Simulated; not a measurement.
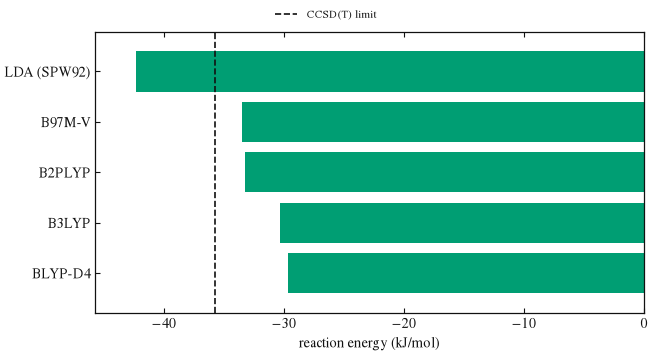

Electronic reaction energy of CH₆O₄Si (CO[Si](O)(O)O) + C₂H₈N₂ (CC(N)N) → C₃H₁₀N₂ (CNC(C)N) + SiH₄O₄ (O[Si](O)(O)O) (SMILES in brackets) at several levels (functionals in def2-TZVPP unless a basis is named), isolated molecules at PBE0-D4 triple-zeta geometries, minima by their frequencies, no zero-point or thermal terms. The line is frozen-core CCSD(T) at the basis limit (MP2 extrapolated from triple and quadruple zeta, plus CCSD(T) less MP2 in a smaller set). B2PLYP holds a correlation term that converges slowly with the basis, so part of the distance to the limit is basis error. No dispersion term is added to B2PLYP and B3LYP.

**What range do the values span, the line included?**

From −42.3 kJ/mol (LDA (SPW92)) to −29.6 kJ/mol (BLYP-D4).

**What do zero-point energy and temperature add?**

Zero-point change −0.3 kJ/mol; at 298.15 K and 1 bar the CCSD(T) limit plus thermal terms gives an enthalpy of reaction of −37.5 and a free energy of −29.2 kJ/mol (harmonic PBE0-D4 modes, ideal gas).

Known limits of this run: one conformer of each flexible molecule.
